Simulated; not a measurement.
# Single-point calculation, with input and output: Ru

System: Ru (Im-3m, 1 atom in the cell).
Method: DFT, LDA, PAW with the program's default frozen-core files, scalar-relativistic, no spin polarisation.

Its volume is 0.61 times that of the source entry. It belongs to a series of runs on one base structure; here: volume scaled by 0.607, to set the pressure. Figures and captions count atoms from 1; the log counts them from 0 in places.

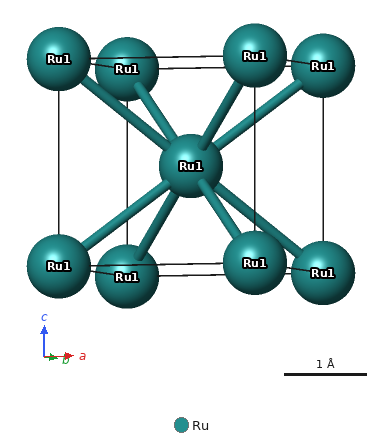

*The input geometry (ball-and-stick view of the cell 2 times as large as that of the calculation, set on its symmetry axes, seen at an oblique angle; atoms are numbered from 1 in the order of the input). An atom can appear more than once, as a periodic image.*

**Key numbers**

| quantity | value |
| --- | --- |
| outcome | converged |
| space group (tolerance 0.01 Å) | Im-3m (229) |
| electrons treated | 16 |
| free energy | −5752.2688 eV |
| Fermi energy | 41.892 eV |
| pressure | 508.85 GPa |
| largest force (length of the vector) | under 0.001 eV/Å |
| hardware | 1 thread of Arm Neoverse V2, 112 GiB of memory available, shared host |
| wall time | 1.9 s |
| peak memory | 0.28 GiB |

**Notes**

The cell is under a pressure of 509 GPa at this level, so it is not at its equilibrium volume.

**Input file**
```yaml
crystal:
  lattice:
    - [-1.2703468704, 1.2703468704, 1.2703468704]
    - [1.2703468704, -1.2703468704, 1.2703468704]
    - [1.2703468704, 1.2703468704, -1.2703468704]
  atoms:
    - { symbol: Ru, position: [0.0, 0.0, 0.0] }
kpoints:
  mp_grid: { grid: [21, 21, 21] }
scf:
  occupations: { method: fermi_dirac, width: 0.1 }
hamiltonian:
  xc: lda
  pseudopotentials: { kind: paw }
output:
  forces: true
  stress: true
  eigenvalues: true
```

Command:
```bash
dft run input.yaml --threads 1 --pin off --max-ram 3584MiB --backend cpu --events-out ev --progress --plain --runs-dir out
```

**What the program printed**
```
Engine: dft, aarch64-unknown-linux-gnu
Pseudopotentials: kind: paw
Pseudopotential: Ru, paw, valence charge 16, recommended cutoff 420 eV (normal), Ru.paw
Functional definition: SPW92
  exchange = slater_x
  correlation = pw_c
Crystal: 1 atoms, lattice volume = 8.200 Å³
Basis set: ecut = 420 eV, 177 PW (Γ)
Bands: 12, of which v1, the nominal top of the filled ones, is band 8 counted from 1 (7 counted from 0)
Symmetry: 48 space group operations
Space group: Im-3m (ITA 229), of the structure as read, at distance tolerance 2.0e-5 Å
k-points: 286 of 9261
Non-local potential: Ru, projectors of the file, l = 0: 3, l = 1: 2, l = 2: 2, l = 3: 1
PAW form: soft (Blöchl's): semilocal exchange-correlation on the pseudo side does not see the compensation charge
PAW frozen core: Ru, regenerated for the run's functional, and the local potential with it (the file was generated under x = pbe(κ = 0.804, μ = 0.2195149727645171), c = pbe(β = 0.06672455060314922))
PAW one-centre angular grid: Ru, 590 points (default); XC on 64 Gauss nodes
Initial density: superposition of atomic densities (neutral atoms: chi_scale 0, normalization atom), corrected by the library's trained network
Initial wavefunctions: pseudopotential atomic-orbital guess
Functional: x = slater, c = lda
SCF iter   1: F=—  HF=-5752.284619 eV  |F-HF|=—  |Δ(HF+E_count)|=         —  Δρ=4.94e-2  dr2=3.83e-2  ethr=1.77e-3  ⟨swp⟩=5.0  Hψ=20056  notcnv=0
preconditioner: auto → none  [metal: Δε(μ)=0.019 eV  Ē_g=34.148 eV  σ=0.100 eV  W_gap=0.05  n_scr=0 (ndim 8)  ℏωp=48.5 eV  f_vac=0.000  D(μ)=0.93/eV (n_scr^D=12)]
SCF iter   2: F=—  HF=-5752.271080 eV  |F-HF|=—  |Δ(HF+E_count)|=   1.35e-2  Δρ=2.24e-2  dr2=7.35e-3  ethr=2.40e-4  ⟨swp⟩=1.6  Hψ=6080  notcnv=0
SCF iter   3: F=—  HF=-5752.268727 eV  |F-HF|=—  |Δ(HF+E_count)|=   2.35e-3  Δρ=1.55e-3  dr2=7.04e-5  ethr=4.59e-5  ⟨swp⟩=2.0  Hψ=3713  notcnv=0
SCF iter   4: F=—  HF=-5752.268750 eV  |F-HF|=—  |Δ(HF+E_count)|=   2.38e-5  Δρ=4.41e-4  dr2=4.06e-6  ethr=4.40e-7  ⟨swp⟩=2.0  Hψ=5742  notcnv=0
SCF iter   5: F=—  HF=-5752.268758 eV  |F-HF|=—  |Δ(HF+E_count)|=   7.25e-6  Δρ=7.27e-5  dr2=6.98e-8  ethr=2.54e-8  ⟨swp⟩=2.8  Hψ=5690  notcnv=0
SCF iter   6: F=-5752.268758 eV  HF=-5752.268758 eV  |F-HF|=1.47e-10  |Δ(HF+E_count)|=   1.47e-7  Δρ=5.16e-6  dr2=3.40e-10  ethr=4.36e-10  ⟨swp⟩=5.0  Hψ=15374  notcnv=0
SCF 1 converged in 6 iterations: F = -5752.268758 eV  dr2 = 3.40e-10
  greatest PAW one-centre occupation: 1.002 electrons in one spin orbital (limit 2), on the Ru atom at site 0 (counted from 0), in its partial waves of l = 1
```

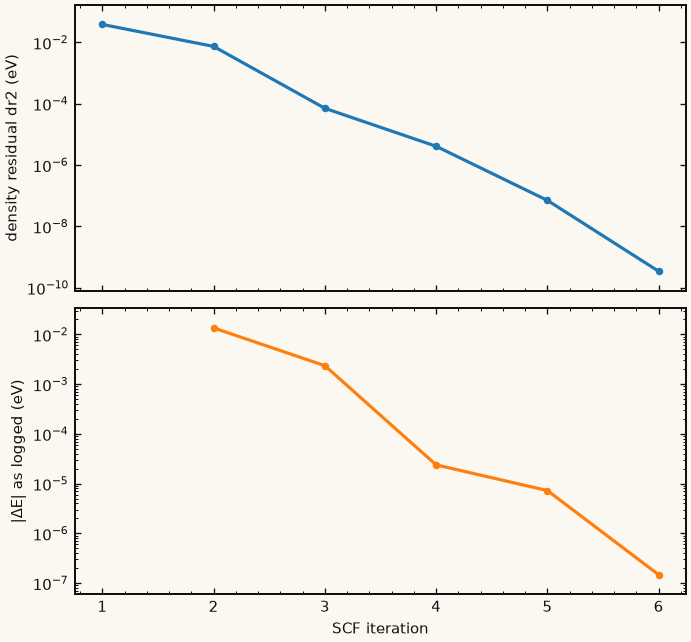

*Convergence of the self-consistent field: density residual dr2 and size of the energy change against the SCF iteration.*

The residual falls at every step.

```
SCF converged after 6 iterations
Free energy (F): -5752.268758 eV
Harris-Foulkes:  -5752.268758 eV  (|F-HF|=1.47e-10)
Internal energy: -5752.239362 eV  (E = F + TS)
E sigma→0 (E₀):  -5752.254060 eV
Entropy (-TS):   -0.029396 eV (-29.396 meV/atom)
Fermi energy:    41.892202 eV
--- Per-component energies (eV) ---
  E_band       = 207.077160
  E_kinetic    = 551.784451
  E_local      = -736.132744  (includes V_loc(G=0)·N_el)
  E_nonlocal   = 361.002640
  E_hartree    = 257.679854
  E_xc         = -199.714950
  E_vxc        = -252.286992  (∫ρ·V_xc dr)
  E_paw        = -3347.336261  (= ΣΔE_a)
  E_vpaw       = -232.649658  (= ΣTr[D̂ρ^β])
  E_aug_tail   = -0.000175  (compensation charges beyond the density's cutoff)
  E_ewald      = -2640.093862
  E_core_change = 0.571685  (= ΣΔE_core)
  E_smearing   = -0.029396  (= −TS)
  E_closure    = -0.000000  (closes the sum)
  Σ components = -5752.268758   (vs F -5752.268758, Δ=0.00e0)
--- Forces (eV/Å), atoms counted from 1 ---
  atom   1  Ru    -0.00000000    -0.00000000     0.00000000
  max |Σ_I F_I| component: 1.19e-31 eV/Å
--- Stress (GPa, compression-positive) ---
      508.847593      -0.000000       0.000000
        0.000000     508.847593       0.000000
       -0.000000      -0.000000     508.847593
  P = ⅓ Tr σ = 508.8476 GPa (5088.476 kbar)
--- Band table (eV; the first three rows and the last of 286) ---
  k-point 0: bands = ["-33.4748", "-0.5588", "-0.5588", "-0.5588", "31.4573", "35.9903", "35.9903", "35.9903", "41.3574", "41.3574", "57.7323", "57.7323"]
  k-point 1: bands = ["-33.4471", "-0.6822", "-0.5955", "-0.5609", "31.6421", "35.8799", "35.9839", "36.1721", "41.1674", "41.3553", "57.8930", "58.0299"]
  k-point 2: bands = ["-33.3660", "-1.0363", "-0.7012", "-0.5671", "32.1375", "35.5700", "35.9743", "36.7105", "40.7322", "41.3568", "58.3220", "58.8774"]
  k-point 285: bands = ["-31.2280", "-3.8203", "-3.7964", "-3.7964", "28.6359", "28.6963", "45.7892", "45.7892", "45.9453", "55.2877", "55.7877", "55.7877"]
```
